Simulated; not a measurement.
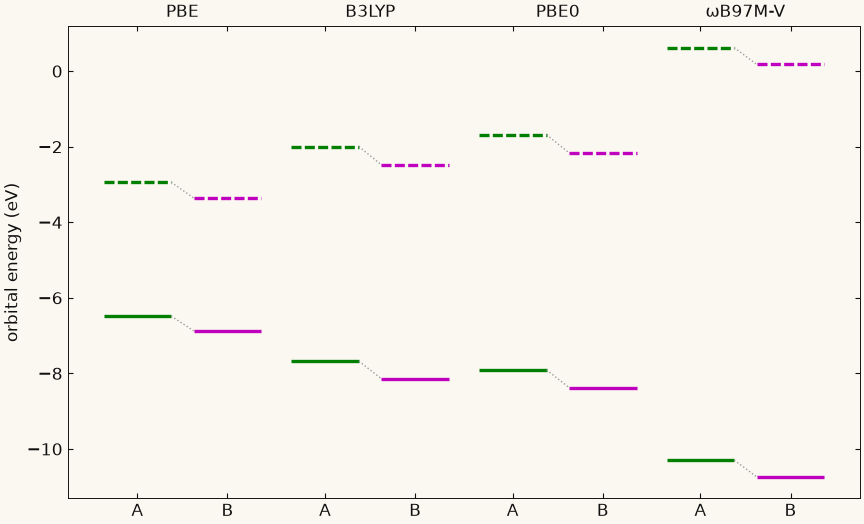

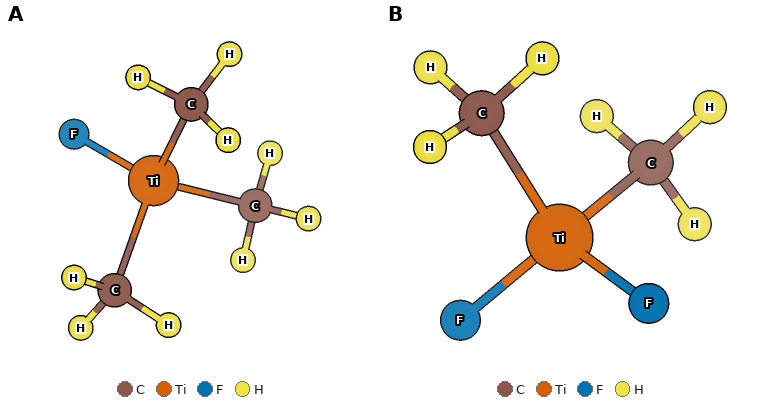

One change: A, C₃H₉FTi (SMILES [CH3][Ti]([CH3])([CH3])[F]), becomes B, C₂H₆F₂Ti (SMILES [CH3][Ti]([CH3])([F])[F]). CH₃ on Ti is replaced by F. HOMO (solid) and LUMO (dashed) computed in def2-TZVPP at PBE0-D4/def2-TZVP geometries, both minima by their frequencies, gas phase. Empty levels above zero depend strongly on the basis.

### What does the change do to HOMO and LUMO?

PBE: the HOMO falls by 0.39 eV, the LUMO falls by 0.42 eV, and the separation goes from 3.54 to 3.52 eV. B3LYP: the HOMO falls by 0.46 eV, the LUMO falls by 0.48 eV, and the separation goes from 5.68 to 5.66 eV. PBE0: the HOMO falls by 0.46 eV, the LUMO falls by 0.48 eV, and the separation goes from 6.23 to 6.21 eV. ωB97M-V: the HOMO falls by 0.44 eV, the LUMO falls by 0.44 eV, and the separation goes from 10.92 to 10.92 eV.

### Do the functionals agree on the effect?

They agree on the direction for both levels; the HOMO shift lies between −0.46 and −0.39 eV and the LUMO shift between −0.48 and −0.42 eV, while the separations themselves differ by up to 7.4 eV between functionals.
